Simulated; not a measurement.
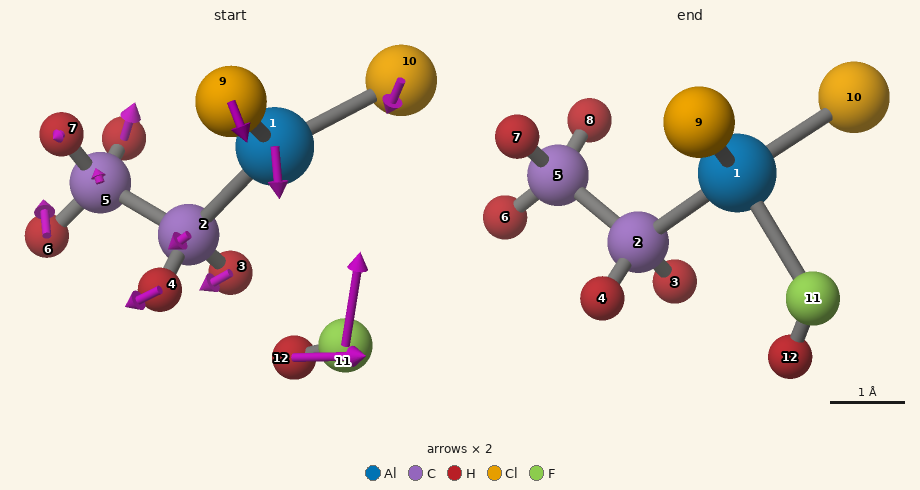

The structure of C2H6AlCl2F before (left) and after (right) a relaxation, at one scale. The purple arrows give the displacements, 2 times their true length.

A ball-and-stick model, seen at a tilt.

The run was meant to prepare an end point of a later path (reaction) calculation, from a guessed geometry; whether the relaxed structure still is that end point isn't judged here.

All numbers below come from RHF/6-31G* in the program. Set-up: no spin polarisation; force threshold 0.03 eV/Å; at most 50 steps.

What changed between the two?

F11 moves most after the best rigid fit: 0.68 Å. Largest moves by element: F 0.68 Å, H 0.66 Å, Al 0.36 Å, Cl 0.31 Å, C 0.20 Å. Near-neighbour distances that change, for instance: Al1–F11 2.878 → 2.062 Å, Al1–Cl10 2.101 → 2.121 Å, F11–H12 0.918 → 0.924 Å. New bonds form, among them: Al1–F11 (2.88 → 2.06 Å). Among the angles between lasting bonds that change: C2–Al1–Cl10 122.9° → 119.5°. After 9 accepted moves (10 points after the start) the energy has fallen by 8.86 kcal/mol. Largest force component: 0.36 eV/Å at the start, 0.024 eV/Å at the end. The line search rejected the trial step at point 1 of the run, counted from 0.

Limits of the set-up: Hartree-Fock leaves out electron correlation.

Run time: the run behind this (12 atoms in its input) needed 21 s of wall time on 2 threads of Arm Neoverse V2, with a peak memory of 0.27 GiB. Launch command: `dft run input.yaml --threads 2 --pin off --max-ram 3072MiB --backend cpu --events-out ev --progress --plain --runs-dir out`. The host was shared with other jobs. The program was a development build.
